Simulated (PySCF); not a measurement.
## Electronic structure of C5H9OPSi in real space

```xyz
17

C    -0.5820   -2.0408    0.2309
P    -0.6522   -0.3170    0.8496
O    -0.6470   -0.2237    2.3148
C    -2.0057    0.5082   -0.0455
C    -1.4786    1.3830   -0.9071
C    -0.0234    1.4387   -0.9208
C     0.6094    0.6188   -0.0699
Si    2.4371    0.3828    0.2471
H    -0.5540   -2.0805   -0.8535
H    -1.4603   -2.5644    0.6054
H     0.3087   -2.5043    0.6518
H    -3.0549    0.3291    0.1123
H    -2.0548    2.0222   -1.5596
H     0.4861    2.1175   -1.5888
H     3.1546    1.3468   -0.5887
H     2.7879   -0.9862   -0.1522
H     2.7223    0.5818    1.6643
```

Geometry: GFN2-xTB.

These are results of PBE0/pcSseg-1, SCF density, gas phase, non-relativistic (PySCF 2.14.0), not measurements.

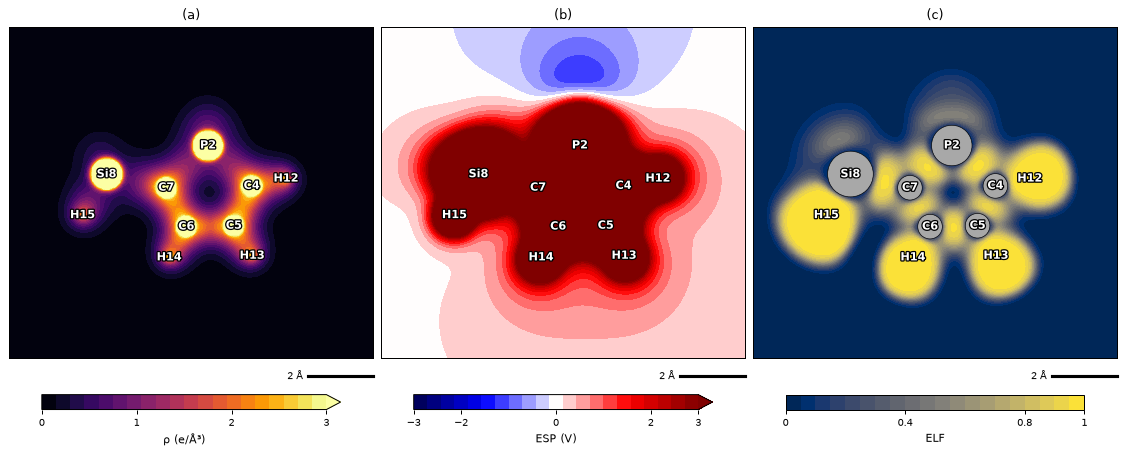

Figure 1. (a) total electron density; (b) molecular electrostatic potential; (c) ELF on the plane of atoms P2, C7 and Si8. Grey discs cover the atomic cores in the ELF map.

Interpret the plot.

The section cuts through P, C, Si and H sites. C–C (1.34 Å): ρ at the midpoint is about 2.3 e/Å³; the ELF peaks at about 0.90 between the atoms: a short, multiple covalent bond. C–P (1.82 Å): the density is about 1.2 e/Å³ at the midpoint; the ELF peaks at about 0.95 between the atoms; localised, covalent bonding. C–Si (1.87 Å): ρ is about 0.92 e/Å³ halfway; the ELF peaks at about 0.95 between the atoms, as expected for a shared electron pair. C–H (1.08 Å): ρ is about 2 e/Å³ halfway; the ELF climbs to about 1 towards the hydrogen, as it does in any bond to H: a covalent bond by its length. C–C (1.46 Å): ρ is about 1.9 e/Å³ halfway; the ELF peaks at about 0.95 between the atoms: a covalent bond. In this plane, outside the dense part of the molecule, the potential is most negative (−1.3 V) near O3, which lies off the plane.

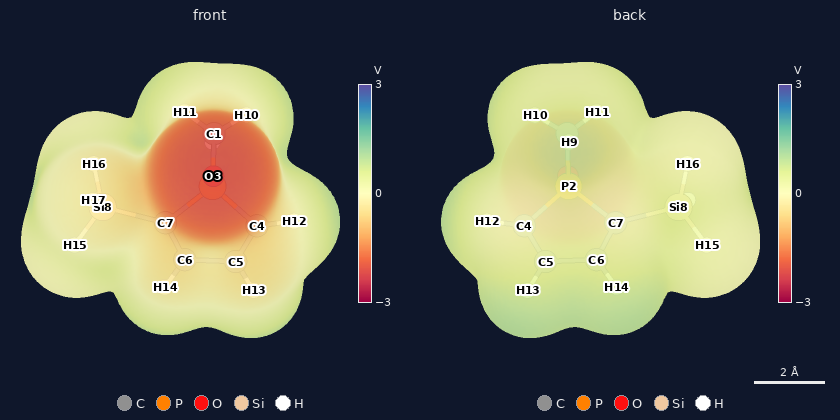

Figure 2. The electrostatic potential painted on the density surface at 0.001 e/bohr³, seen from the front and from behind; red is negative and blue positive.

Where is the surface potential most negative and most positive?

The most negative region (about −2.1 V, or −48 kcal/mol for a unit charge) lies over O3, the most positive (about +1.0 V, or +23 kcal/mol for a unit charge) over H13 and H14. O3 is a likely acceptor of a hydrogen bond.

How polar is the molecule by this calculation?

Its dipole moment is 4.21 D.

A run of the PBE0/pcSseg-1 NMR shielding calculation behind this (17 atoms in its input) took 42 s on one thread of AMD EPYC 7B13, with a peak memory of 0.88 GiB. The host was shared with other jobs.
